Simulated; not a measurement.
# Vibrational modes of ReS₂

A single layer of ReS₂ with a rectangular cell, 3.4 Å from its lowest to its highest nuclei, a = 2.993 Å and b = 5.622 Å in the plane. The arrows show how the atoms move in two of the vibrations at the zone centre; half a period later all arrows turn round. Modes computed with PBEsol by linear response.

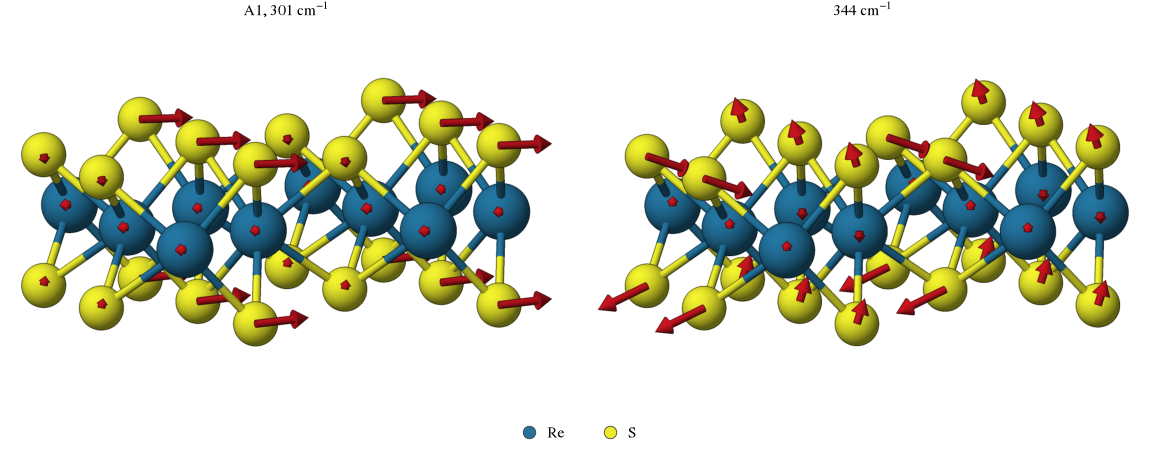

- The A1 mode at 301 cm⁻¹: S has 85 % of the kinetic energy.
- The mode at 344 cm⁻¹: S has 86 % of the kinetic energy.

Measured cost: 2.4 min on 8 threads of Arm Neoverse V1, shared host (DFPT phonons, PBEsol, ReS2, 6 atoms, k-mesh 12×6×1, cutoff 420 eV).
